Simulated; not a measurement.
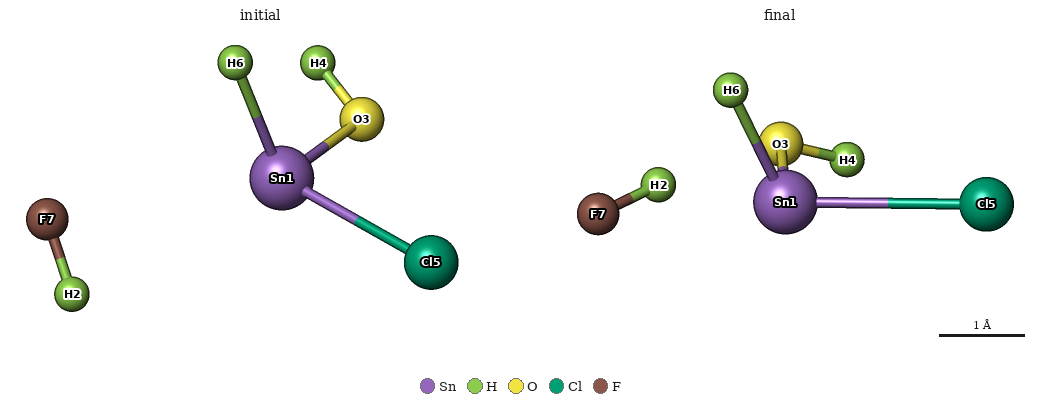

The structure of SnH$_{3}$OClF (multiplicity 2) before (left) and after (right) a relaxation, at one scale.

A ball-and-stick model, seen from a free direction.

The run was meant to prepare an end point of a later path (reaction) calculation, from a guessed geometry; whether the relaxed structure still is that end point isn't judged here.

All numbers below come from an electronic-structure code, UKS PBE0-D4/def2-SVP.

The input:
```yaml
crystal:
  periodic: [false, false, false]
  atoms:
    - { symbol: Sn, position_ang: [-0.074792, 0.181358, -0.053771] }
    - { symbol: H, position_ang: [0.072306, 0.30054, 2.879392] }
    - { symbol: O, position_ang: [1.756309, -0.003561, -0.818376] }
    - { symbol: H, position_ang: [2.180413, -0.827771, -0.551055] }
    - { symbol: Cl, position_ang: [-1.049397, 1.852028, -1.434336] }
    - { symbol: H, position_ang: [-0.954388, -1.289283, -0.377687] }
    - { symbol: F, position_ang: [0.127848, -0.61861, 2.751932] }
magnetization:
  spin_polarized: true
  initial_magnetization: 1
basis:
  gaussian: { orbitals: def2-SVP }
hamiltonian:
  xc: pbe0
  dispersion: d4
relax:
  f_tol: 0.03
  max_steps: 50
```

Launched with:
```bash
dft run input.yaml --threads 4 --pin off --max-ram 5120MiB --backend cpu --events-out ev --progress --plain --runs-dir out
```

What changed between the two?

Answer. The relaxation stopped without meeting its thresholds, so the last structure isn't shown to be converged. It used up its limit of 50 steps. The atom that moves furthest after the best rigid fit is H2 (1.65 Å). Largest moves by element: H 1.65 Å, O 1.24 Å, Cl 0.93 Å, Sn 0.59 Å, F 0.38 Å. Among the contacts that change: Sn1–H2 2.939 → 2.468 Å, Sn1–F7 2.925 → 2.608 Å, Sn1–O3 1.993 → 2.041 Å, H2–F7 0.930 → 0.975 Å. Among the angles between lasting bonds that change: O3–Sn1–H6 108.3° → 103.7°, O3–Sn1–Cl5 102.7° → 98.7°, Sn1–O3–H4 112.1° → 115.9°. Among other motions, groups turn about Sn1–O3 by about 175°. The energy falls by 15.1 kcal/mol in 43 accepted moves (49 points after the start). Largest force component: 0.25 eV/Å at the start, 0.1 eV/Å at the end. The line search rejected the trial steps at points 1, 6, 20, 26, 42, 48 of the run, counted from 0.

Limits of the set-up: the start holds two separate molecules, 2.9 Å apart at their closest, whose relative position is a soft coordinate.

Cost: the PBE0-D4/def2-SVP relaxation behind this (7 atoms in its input) lasted 90 s of wall time on 4 threads of Arm Neoverse V2, with a peak memory of 0.26 GiB. The host was shared, so the time is rough. The program was a development build.
